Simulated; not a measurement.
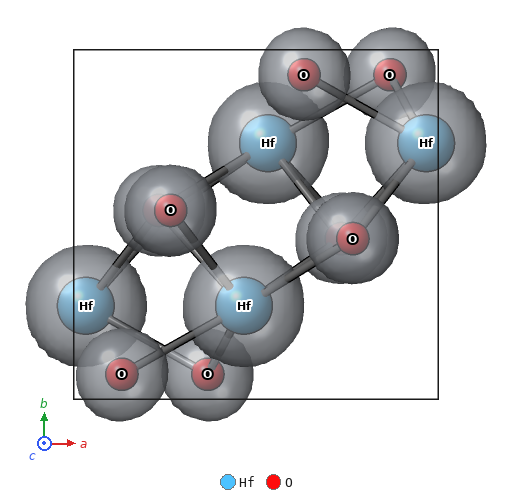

HfO2. Isosurface of the valence electron density at 1.5 e/Å³ (grey), seen along the c axis. Sticks mark near contacts.

Space group Pca2₁; a generated structure, not necessarily the stable one.

Method: DFT PBEsol, scalar-relativistic, plane waves, PAW.

Core electrons are frozen (PAW), and the valence fields are smoothed inside the atomic spheres.

The calculation's input:

```
crystal:
  lattice:
    - [5.26, 0.0, 0.0]
    - [0.0, 5.068, 0.0]
    - [0.0, 0.0, 5.077]
  atoms:
    - { symbol: Hf, position: [0.97, 0.733, 0.75] }
    - { symbol: Hf, position: [0.03, 0.267, 0.25] }
    - { symbol: Hf, position: [0.47, 0.267, 0.75] }
    - { symbol: Hf, position: [0.53, 0.733, 0.25] }
    - { symbol: O, position: [0.639, 0.932, 0.894] }
    - { symbol: O, position: [0.361, 0.068, 0.394] }
    - { symbol: O, position: [0.139, 0.068, 0.894] }
    - { symbol: O, position: [0.861, 0.932, 0.394] }
    - { symbol: O, position: [0.771, 0.463, 0.0] }
    - { symbol: O, position: [0.229, 0.537, 0.5] }
    - { symbol: O, position: [0.271, 0.537, 0.0] }
    - { symbol: O, position: [0.729, 0.463, 0.5] }
scf:
  occupations: { method: fixed }
output:
  forces: true
  stress: true
  eigenvalues: true
  polarization: {}
  write_density: true
  write_potential: true
  elf: true
  volumetric_format: npy
hamiltonian:
  xc: pbesol
basis:
  ecutwfc: 600
kpoints:
  mp_grid: { grid: [4, 4, 4] }
relax:
  f_tol: 0.003
  max_steps: 80
  cell: { stress_tol: 0.05 }
```

Launched as:

```sh
dft run input.yaml --threads 4 --pin off --max-ram 8192MiB --backend cpu --events-out ev --progress --plain --runs-dir out
```

Below, planes, directions and counts refer to the conventional cell (a = 5.23 Å, b = 5.02 Å, c = 5.04 Å, α = 90.00°, β = 90.00°, γ = 90.00°).

The fields are those of the relaxed geometry.

What does this surface tell about the bonding?

Answer. At this value the density breaks into separate islands; it holds about 75 % of the electrons treated as valence (semicore included). It bridges none of the near contacts. It is pinched off along the shortest Hf–O (2.03 Å), Hf–O (2.12 Å) and Hf–O (2.22 Å) contacts. On the grid the lowest density along these lines, outside the cores, is 0.83 e/Å³ (Hf–O, 2.03 Å), 0.67 e/Å³ (Hf–O, 2.12 Å) and 0.5 e/Å³ (Hf–O, 2.22 Å).

Metal or insulator at this level of theory?

Answer. It is gapped, with a Kohn–Sham gap of 4.4 eV on the k-point mesh, an upper bound to the gap of this method.

Run time: the PBEsol cell relaxation behind this (12 atoms in its input) needed 83 s of wall time on 4 threads of Intel Xeon Platinum 8488C (Sapphire Rapids), with a peak memory of 1.2 GiB. The host was shared, so the time is rough. The program was a development build.
